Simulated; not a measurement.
# Quasiparticle gap of WS2/WSe2 (heterobilayer), part 2 of 2

Aim: the quasiparticle gap of WS2/WSe2 (heterobilayer), starting from PBE.

PBE, then G0W0 on it, plane waves, PAW. Known limits of the many-body steps: finite bands, screening cutoff and k mesh; no spin-orbit coupling in G0W0.

So far. Step 2 (Relaxing the structure): The program's warnings for this run: band table not solved further. Step 3 (Bands along the symmetry lines): Over mesh and path the gap is 0.978 eV, direct, at k = (0.333, 0.333, 0.000). The program's warnings for this run: xc potential rough in thin density.

In doubt: masses and optical values from hybrid runs of this build are listed as unsure (in some of the runs), which bears on the screening that GW takes from such a start.

### Step 4. One-shot GW

G0W0 replaces the xc potential by a self-energy built once from the orbitals of the start. Levels are corrected in the window of bands that the input names, at points of the mesh.

This step: G0W0 on PBE, plane waves, PAW.

input.yaml reads:

```yaml
crystal:
  lattice:
    - [3.2169147064, 0.0, 0.0]
    - [-1.6084573532, 2.7859298575, 0.0]
    - [0.0, 0.0, 42.2]
  atoms:
    - { symbol: W, position: [0.3333333333, 0.6666666667, 0.4241976863] }
    - { symbol: S, position: [0.6666666667, 0.3333333333, 0.4610237451] }
    - { symbol: S, position: [0.6666666667, 0.3333333333, 0.3873417235] }
    - { symbol: W, position: [0.6666666667, 0.3333333333, 0.5721340865] }
    - { symbol: Se, position: [0.3333333333, 0.6666666667, 0.6126582765] }
    - { symbol: Se, position: [0.3333333333, 0.6666666667, 0.5316312001] }
  periodic: [true, true, false]
kpoints:
  mp_grid: { grid: [9, 9, 1] }
hamiltonian:
  xc: pbe
scf:
  occupations: { method: fixed }
  convergence: { dr2_threshold: 1.0e-10 }
gw:
  n_empty_bands: 733
  ecut_chi: 90.0
  qp_bands: [v2, c2]
  qp_kpoints: band_edges
  screening: { model: contour_deformation }
```

On the command line:

```
$ dft run input.yaml --threads 3 --pin off --max-ram 92160MiB --backend cuda --events-out ev --progress --plain --runs-dir out --devices 1 --max-vram 13GiB  # rebuilt from the run's record
```

Numbers of over 12 decimals in the logs are rounded to 6 here.

The log of the run:

```text
GPUs: using 1 of 1 available (devices: 1).
[...]
GPU FFT provider: cuFFT
GPU libraries: cuBLAS 13.8.2, cuFFT 12.4.0, cuSOLVER 12.3.4
Crystal: 6 atoms, lattice volume = 378.201 Å³
Basis set: ecut = 420 eV, 7521 PW (Γ)
Bands: 44, of which v1, the nominal top of the filled ones, is band 36 counted from 1 (35 counted from 0)
Symmetry: 6 space group operations
[...]
k-points: 12 of 81 (time reversal used)
[...]
GPU buffer pool allocated for 165888 grid points (all kernels)
[...]
SCF iter   1: F=—  HF=-33515.924064 eV  |F-HF|=—  |Δ(HF+E_count)|=         —  Δρ=2.84e-3  dr2=7.32e-2  ethr=1.77e-3  ⟨swp⟩=7.2  Hψ=2444  notcnv=0  defer=68
[...]
SCF iter  14: F=-33515.933293 eV  HF=-33515.933293 eV  |F-HF|=2.62e-10  |Δ(HF+E_count)|=  2.04e-10  Δρ=6.24e-8  dr2=1.61e-11  ethr=1.00e-12  ⟨swp⟩=18.2  Hψ=2895  notcnv=0
SCF 1 converged in 14 iterations: F = -33515.933293 eV  dr2 = 1.61e-11
[...]
the band table was solved once the SCF had ended and its energy, with any forces and stress, was formed, with the checks that follow a solve (2949 applications of the Hamiltonian). They found nothing against the state; the energy, forces and stress were not computed again (output.eigenvalues in the input reference)
[...]
WARN: eigensolver did not converge (k=7): 2 band(s) unlocked after 6 eigensolves, warm-restarted (20 sweeps on the last) at ethr=1.60e-11 eV (storage-precision floor; scheduled 1.00e-12 eV) (lowest unlocked band 772, counted from 0; max residual 1.06e-4 eV among the unlocked bands, 1.06e-4 eV over every band; other slots of this pass that fall short are told together in one closing line; warning suppressed until the next SCF loop or pass starts)
G₀W₀ screening: q 1/12
[... further progress lines ...]
[...]
SCF converged after 14 iterations
Free energy (F): -33515.933293 eV
[...]
Internal energy: -33515.933293 eV  (E = F + TS)
E sigma→0 (E₀):  -33515.933293 eV
Fermi energy:    -5.039701 eV
[...]
--- Band table (eV; the first three rows and the last of 12) ---
  k-point 0: bands = [... 32 lower, -5.9983, -5.9983, -5.8498, -5.1051, -2.9252, -2.9252, -2.7344, -2.7344, ... 4 higher]
  k-point 1: bands = [... 32 lower, -6.3258, -6.1219, -5.8713, -5.3741, -3.0616, -2.9994, -2.9057, -2.5726, ... 4 higher]
  k-point 2: bands = [... 32 lower, -6.6334, -6.4861, -6.3230, -5.9880, -3.4395, -3.1906, -3.0309, -2.6938, ... 4 higher]
  k-point 11: bands = [... 32 lower, -7.9144, -7.5713, -5.7541, -5.0397, -4.0613, -3.0608, -2.7248, -2.0418, ... 4 higher]
--- G₀W₀: contour deformation, 7 samples at zero and on the imaginary axis and 2 off it, 81 q-points, 733 empty bands' worth ---
  eigenvalues of the whole cell's RPA ε∞ on this k-mesh (on a slab, of 1 + 4πα/V) = 1.2499, 5.0078, 5.0078; static W/v taken at q = 0 is 0.372448
  band pass: the eigensolver left bands unlocked in 1 slot; of largest residual, k=7: 1 band unlocked, the lowest band 773 (counted from 1), max residual 4.14e-5 eV over all its bands; `*` marks the rows of those k-points, and any row can be off: every row's sums read bands of every k-point
  bands read: the sum over 769 bands ends inside a degenerate multiplet in 1 slot, whose members it reads at an even weight; the widest, k=0: bands 769 to 770 (counted from 1) at 1/2 each
  gw.qp_kpoints: band_edges: 9 of 12 stored k-points solved, in 1 pass; an edge of the gap read off the rows below is read off those points alone
    valence top: of the k-points left out ik 7 came nearest to being solved in a further pass, in band 36 (counted from 1, as in the quasiparticle table): it holds the edge there only if its correction is more favourable than any solved in that band by at least 0.598 eV; those differ by 0.204 eV
    conduction bottom: of the k-points left out ik 5 came nearest to being solved in a further pass, in band 37 (counted from 1, as in the quasiparticle table): it holds the edge there only if its correction is more favourable than any solved in that band by at least 0.513 eV; those differ by 0.179 eV
    ik  band        ε_KS         Σx   Σc(E_QP)       V_xc       Z   E_QP_lin       E_QP  E_QP is
     0    35     -5.8498   -18.1655     0.9498   -16.9313  0.7379    -6.1358    -6.1341  root
     0    36     -5.1051   -19.0748     0.6058   -18.2624  0.7450    -5.3123    -5.3117  root
     0    37     -2.9252   -13.6498    -4.0648   -18.2529  0.7416    -2.3795    -2.3869  root
     0    38     -2.9252   -13.6498    -4.0648   -18.2529  0.7416    -2.3795    -2.3869  root
     1    35     -5.8713   -18.4479     0.9831   -17.1874  0.7381    -6.1503    -6.1487  root
     1    36     -5.3741   -19.0754     0.7697   -18.0852  0.7440    -5.5953    -5.5945  root
     1    37     -3.0616   -13.3896    -3.9307   -17.8005  0.7380    -2.5756    -2.5814  root
     1    38     -2.9994   -13.7756    -4.0186   -18.2855  0.7418    -2.5021    -2.5081  root
     3    35     -6.3848   -18.5179     1.3623   -16.8656  0.7302    -6.6768    -6.6749  root
     3    36     -5.9782   -18.9807     1.5709   -17.0390  0.7470    -6.3519    -6.3489  root
     3    37     -3.2471   -15.2931    -4.1434   -19.9318  0.7308    -2.7455    -2.7518  root
     3    38     -3.2050   -13.8638    -3.9930   -18.2623  0.7388    -2.7954    -2.7995  root
     4    35     -6.2028   -17.9543     1.4104   -16.1747  0.7426    -6.5760    -6.5720  root
     4    36     -5.7375   -18.3809     1.5622   -16.4079  0.7538    -6.1519    -6.1484  root
     4    37     -3.0652   -16.3444    -4.4736   -21.3411  0.7245    -2.5341    -2.5421  root
     4    38     -2.6814   -15.2686    -4.5362   -20.2665  0.7179    -2.2120    -2.2197  root
     6    35     -6.5146   -18.6726     1.7606   -16.4950  0.7430    -6.9357    -6.9316  root
     6    36     -5.8445   -19.3288     1.2018   -17.8594  0.7388    -6.1137    -6.1121  root
     6    37     -3.7112   -13.4003    -3.6136   -17.3899  0.7486    -3.3324    -3.3352  root
     6    38     -3.2772   -13.8379    -3.8041   -18.0473  0.7437    -2.8683    -2.8719  root
     8    35     -6.3265   -18.4536     1.1328   -17.0292  0.7402    -6.6198    -6.6181  root
     8    36     -5.5006   -18.0953     1.0647   -16.7001  0.7488    -5.8331    -5.8310  root
     8    37     -3.1275   -16.3391    -4.2813   -21.1164  0.7247    -2.6247    -2.6316  root
     8    38     -2.5121   -15.5007    -4.5930   -20.5502  0.7175    -2.0485    -2.0557  root
     9    35     -6.4888   -19.2503     1.1426   -17.8715  0.7331    -6.7262    -6.7250  root
     9    36     -5.6557   -18.8273     0.9952   -17.5751  0.7397    -5.9140    -5.9127  root
     9    37     -3.5758   -13.5684    -3.6211   -17.5485  0.7484    -3.2142    -3.2168  root
     9    38     -3.0371   -13.7857    -3.7645   -17.9295  0.7428    -2.6542    -2.6577  root
    10    35     -6.1278   -18.7443     0.7405   -17.7827  0.7399    -6.3498    -6.3489  root
    10    36     -5.3579   -18.3086     0.7097   -17.3463  0.7441    -5.6116    -5.6105  root
    10    37     -3.5195   -15.8434    -3.8154   -20.1096  0.7343    -3.0640    -3.0688  root
    10    38     -2.8146   -15.0416    -3.9294   -19.3635  0.7377    -2.4183    -2.4221  root
    11    35     -5.7541   -18.7446     0.3914   -18.1608  0.7428    -5.9471    -5.9465  root
    11    36     -5.0397   -18.3564     0.4444   -17.6855  0.7454    -5.2670    -5.2662  root
    11    37     -4.0613   -15.7870    -3.4910   -19.7193  0.7422    -3.6163    -3.6200  root
    11    38     -3.0608   -15.7576    -3.8050   -19.9776  0.7395    -2.6421    -2.6458  root
```

Elapsed: 1.8 min, on 1 × NVIDIA H100 80GB HBM3 (shared by 6 runs) with 3 threads of AMD EPYC 7R13 (Zen 3), shared host; peak memory 3.7 GiB; 2.8 min of CPU time.

This step gave:

* bands summed: 769
* plane waves in the screening matrix: 791
* q-points in the mesh: 81
* G0W0 gap over the corrected points: 1.646 eV
* k of the valence top: 0.3333, 0.3333, 0
* k of the conduction bottom: 0.3333, 0.3333, 0
* starting gap on the mesh: 0.9784 eV
* Z at the valence top: 0.7454
* Z at the conduction bottom: 0.7422
* least direct G0W0 gap over the corrected points: 1.646 eV

Over 9 of 12 irreducible mesh points the G0W0 gap is 1.646 eV, direct, at k = (0.333, 0.333, 0.000). The PBE gap of this run on the mesh is 0.978 eV. The two states that bound the G0W0 gap lie that far apart at the start, so the correction of the gap is 1.646 − 0.978 = +0.668 eV. The program's warnings for this run: eigensolver not converged.

Labels follow the order of the start: v1 is the top filled band, c1 the lowest empty one; levels that stay degenerate share a row, the window can cut a multiplet, doubted levels are not marked in this list, bands outside the window were not corrected, and the list may be a part of the corrected levels. The levels before and after the correction (eV, zero at the valence-band top of each column):

```csv
,conduction bottom,valence top
Kohn-Sham,0.98,0.00
G0W0,1.65,0.00
```

```csv
,level,occupation,energy (eV)
Kohn-Sham,(0.333 0.333 0) v2,2,-0.714
Kohn-Sham,(0.333 0.333 0) v1,2,0.000
Kohn-Sham,(0.333 0.333 0) c1,0,0.978
Kohn-Sham,(0.333 0.333 0) c2,0,1.979
G0W0,(0.333 0.333 0) v2,2,-0.680
G0W0,(0.333 0.333 0) v1,2,0.000
G0W0,(0.333 0.333 0) c1,0,1.646
G0W0,(0.333 0.333 0) c2,0,2.620
```

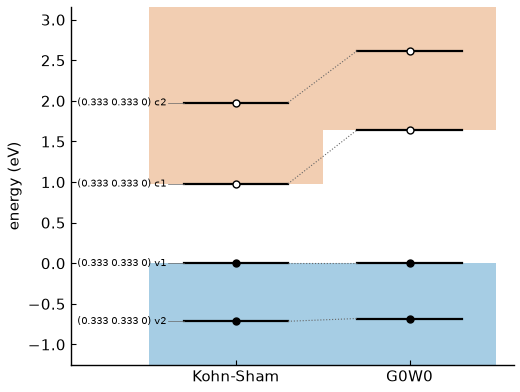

Levels before and after the correction. Shaded: valence and conduction bands. Filled marks are occupied levels, open marks empty ones.

The parts of the quasiparticle energy for the two states that bound the G0W0 gap, in eV on the run's own scale (QP = start + Σx + Σc − Vxc, with Σc at the quasiparticle energy):

```csv
edge,k,band,start,Σx,Σc,Vxc,Z,QP
valence top,"(0.333, 0.333, 0.000)",36,−5.040,−18.356,0.444,−17.686,0.745,−5.266
conduction bottom,"(0.333, 0.333, 0.000)",37,−4.061,−15.787,−3.491,−19.719,0.742,−3.620
```

### Step 5. Spin-orbit coupling

This run has two-component orbitals with spin-orbit coupling.

This step: DFT, PBE with spin-orbit coupling, plane waves, PAW.

input.yaml, the sections that differ from step 4:

```yaml
kpoints:
  mp_grid: { grid: [9, 9, 1] }
  band_path:
    path: [[0.0, 0.0, 0.0], [0.5, 0.0, 0.0], [0.3333333333, 0.3333333333, 0.0]]
    npoints: 1
scf:
  occupations: { method: fermi_dirac, width: 0.02 }
  n_extra_bands: 12
magnetization:
  noncollinear: true
  spin_orbit: true
output:
  eigenvalues: true
  forces: true
  stress: true
  write_density: true
  write_potential: true
  elf: true
  volumetric_format: npy
# crystal, hamiltonian: as in step 4
# gw: removed
```

The log of the run:

```text
[...]
GPUs: using 1 of 1 available (devices: 1).
[...]
non-collinear run that drives no moment, with spin-orbit: no starting moment large enough to seed its density (crystal.atoms[].spin), no starting occupations that ask for one, no magnetisation constraint and no magnetic field, so the semilocal B_xc is pinned to zero
[...]
GPU FFT provider: cuFFT
GPU libraries: cuBLAS 13.8.2, cuFFT 12.4.0, cuSOLVER 12.3.4
Crystal: 6 atoms, lattice volume = 378.201 Å³
Basis set: ecut = 420 eV, 7521 PW (Γ), exchange–correlation on 48×48×576 points (8 copies of the dense FFT grid, shifted against one another)
Bands: 84, of which v1, the nominal top of the filled ones, is band 72 counted from 1 (71 counted from 0)
Symmetry: 6 space group operations + 6 with time reversal
[...]
k-points: 12 of 81 (time reversal used)
Projection manifold: j_resolved (fully-relativistic pseudo-atomic orbitals)
[...]
GPU buffer pool allocated for 165888 grid points (all kernels)
[...]
SCF iter   1: F=—  HF=-33566.141933 eV  |F-HF|=—  |Δ(HF+E_count)|=         —  Δρ=2.21e-2  dr2=2.58e0  dr2_m=0.00e0 (ungated)  ethr=3.10e-3  |M|=0.00e0 ∫|m|=0.00e0 μB  |m|>n=0.0e0 m-floor=0.0e0 τ_xc=0.0e0  β_m=0.30  ⟨swp⟩=11.2  Hψ=6442  notcnv=0
[...]
spin=Noncollinear: Resta preconditioning applied to the charge; magnetization (m_x, m_y, m_z) channels mix plain (no charge-response kernel on spin).
[...]
Absolute magnetization: 0.0000 μB (∫|m|)
  site 0: m = (+0.0000, +0.0000, +0.0000) μB, |m| = 0.0000 μB  (R = 1.00 Å)
  site 1: m = (+0.0000, +0.0000, +0.0000) μB, |m| = 0.0000 μB  (R = 1.00 Å)
  site 2: m = (+0.0000, +0.0000, +0.0000) μB, |m| = 0.0000 μB  (R = 1.00 Å)
  site 3: m = (+0.0000, +0.0000, +0.0000) μB, |m| = 0.0000 μB  (R = 1.04 Å)
  site 4: m = (+0.0000, +0.0000, +0.0000) μB, |m| = 0.0000 μB  (R = 1.04 Å)
  site 5: m = (+0.0000, +0.0000, +0.0000) μB, |m| = 0.0000 μB  (R = 1.04 Å)
Free energy (F): -33565.468412 eV
[...]
Internal energy: -33565.468412 eV  (E = F + TS)
E sigma→0 (E₀):  -33565.468412 eV
Fermi energy:    -4.456281 eV
[...]
--- Forces (eV/Å), atoms counted from 1 ---
  atom   1  W      0.00000000     0.00000000    -0.09032783
  atom   2  S      0.00000000    -0.00000000    -0.02381198
  atom   3  S     -0.00000000     0.00000000    -0.11070869
  atom   4  W     -0.00000000    -0.00000000     0.07494882
  atom   5  Se     0.00000000     0.00000000     0.13987761
  atom   6  Se     0.00000000     0.00000000     0.01000788
  max |Σ_I F_I| component: 1.42e-5 eV/Å
--- 2D stress c σ (N/m, compression-positive) ---
        4.242791       0.000000       0.000000
        0.000000       4.242791       0.000000
        0.000000       0.000000       0.000000
  P = ½ c Tr σ = 4.2428 N/m
--- Band table (eV; the first three rows and the last of 12) ---
  k-point 0: bands = [... 68 lower, -5.7400, -5.7400, -5.0563, -5.0563, -2.9949, -2.9949, -2.9490, -2.9490, ... 8 higher]
  k-point 1: bands = [... 68 lower, -5.8308, -5.7824, -5.3535, -5.3052, -3.1981, -3.1558, -2.9569, -2.9255, ... 8 higher]
  k-point 2: bands = [... 68 lower, -6.2977, -6.2900, -5.9255, -5.9229, -3.5005, -3.4860, -3.1811, -3.1679, ... 8 higher]
  k-point 11: bands = [... 68 lower, -5.9581, -5.5309, -5.2320, -4.8211, -4.0863, -4.0620, -3.1813, -3.0691, ... 8 higher]
[key lines of the parts left out:]
SCF converged after 12 iterations
Magnetization: |M| = 0.0000 μB,  M = (+0.0000, +0.0000, +0.0000) μB
```

Run time: 13 s. Hardware: 1 × NVIDIA H100 80GB HBM3 (shared by 6 runs) with 3 threads; peak memory 1.4 GiB.

This step gave:

```
gap                             : 0.7348 eV
valence top at                  : K
conduction bottom at            : K
least direct gap                : 0.7348 eV
cell height                     : 42.2 Å
thickness between outer atoms   : 9.508 Å
ionisation potential (top face) : 4.770 eV
electron affinity (top face)    : 4.035 eV
```

Over mesh and listed points the gap is 0.735 eV, direct, at k = (0.333, 0.333, 0.000). PBE+SOC against PBE: 0.735 − 0.978 = −0.243 eV, with the same mesh, set of files (read in its fully relativistic form for the spin-orbit run) and cutoff, and both edges at the same k points. The spin-orbit run sees mesh and listed points alone, so its gap is an upper bound: the coupling can move an edge off these points, the more so as this crystal has no centre of inversion, and the change over the zone, its sign included where it is small, is not known. The program's warnings for this run: xc potential rough in thin density.

### Step 6. Side by side

Each gap is the least one over the points named; times are wall times on shared hosts, not benchmarks. A G0W0 time includes the run's own self-consistent start. Runs with listed points see these and the mesh alone, so an edge that moves elsewhere is missed. Rows marked * are further runs, not shown as steps, whose inputs differ from the G0W0 step on the same start in the columns given; solver thresholds can differ too.

```csv
level,mesh,"files, cutoff","bands summed, screening",points,gap (eV),valence top,conduction bottom,least direct gap (eV),time
PBE,9×9×1,"soft_2 PAW, 420 eV",-,mesh and path,0.978,"(0.333, 0.333, 0.000)","(0.333, 0.333, 0.000)",0.978,9.9 s
PBE+SOC,9×9×1,"soft_2 PAW, 420 eV",-,mesh and listed points,0.735,"(0.333, 0.333, 0.000)","(0.333, 0.333, 0.000)",0.735,13 s
G0W0@PBE*,9×9×1,"soft_2 PAW, 420 eV","339, 50 eV",9 of 12 irreducible mesh points,1.662,"(0.333, 0.333, 0.000)","(0.333, 0.333, 0.000)",1.662,38 s
G0W0@PBE,9×9×1,"soft_2 PAW, 420 eV","769, 90 eV",9 of 12 irreducible mesh points,1.646,"(0.333, 0.333, 0.000)","(0.333, 0.333, 0.000)",1.646,1.8 min
```

### Step 7. Outcome

| Item | Value |
| --- | --- |
| PBE gap over mesh and path | 0.978 eV, direct, at k = (0.333, 0.333, 0.000) |
| G0W0@PBE gap over 9 of 12 irreducible mesh points | 1.646 eV, direct, at k = (0.333, 0.333, 0.000) |
| PBE+SOC gap over mesh and listed points | 0.735 eV |
| GW settings | 9×9×1 mesh, 733 empty bands, screening to 90 eV |
| known limits | finite bands, screening cutoff and k mesh; no spin-orbit coupling in G0W0 |

In words: Over 9 of 12 irreducible mesh points the G0W0 gap is 1.646 eV, direct, at k = (0.333, 0.333, 0.000). The PBE gap of this run on the mesh is 0.978 eV. The two states that bound the G0W0 gap lie that far apart at the start, so the correction of the gap is 1.646 − 0.978 = +0.668 eV. The valence state moves by −5.266 − (−5.040) = −0.226 eV and the conduction state by −3.620 − (−4.061) = +0.441 eV, on the run's own scale; with 339 bands the edge states move by +0.055 and +0.739 eV, so the split between the edges depends on the bands and cutoff. Both edges that PBE shows over mesh and path lie at k points where levels were corrected. Levels at other points were not corrected, so a lower G0W0 gap elsewhere in the zone is not ruled out. From 339 bands and 50 eV to 769 bands and 90 eV the gap moves by 1.646 − 1.662 = −0.016 eV; bands and screening cutoff rise together, so their parts are not told apart. Two runs can't test a law of convergence, so the limit is not known. G0W0 on other starts in this series, not shown as steps and not all at these settings: 1.790 eV on HSE06 (9×9×1, soft_2 PAW, 376 bands, 54 eV). PBE+SOC against PBE: 0.735 − 0.978 = −0.243 eV, with the same mesh, set of files (read in its fully relativistic form for the spin-orbit run) and cutoff, and both edges at the same k points. The spin-orbit run sees mesh and listed points alone, so its gap is an upper bound: the coupling can move an edge off these points, the more so as this crystal has no centre of inversion, and the change over the zone, its sign included where it is small, is not known. What spin-orbit coupling does to the G0W0 levels was not computed, so no sum with the G0W0 gap is formed. For the G0W0 step: the program's warnings for this run: eigensolver not converged. For the further run with 339 bands on the 9×9×1 mesh, the program warns: eigensolver not converged. The G0W0 runs are scalar-relativistic. No pair of G0W0 runs that differ in the mesh alone is shown (9×9×1 is a supercell whose nearest images lie 29 Å apart), so the error from the mesh is not known here. G0W0 is shown with one set of atomic data (soft_2 PAW), so the error from the files is not known here.

[Paths, hosts, dates, memory and timing lines, banners, echoed tables and standing remarks are left out of the program output.]

[Logs are printed without paths, hosts, clocks, repeated set-up lines and the standing remarks that a program may print on its own settings, such as how far it seeks lower states.]

[Runs of the session that timed out or met a known fault of the program may be left out.]

[Cells called generated may have been cut or substituted from an entry of the Crystallography Open Database or the Materials Project.]

[Hosts, paths, dates, database ids (printed as entryN), source tags and the programs' standing remarks are cut or masked in the printed files.]
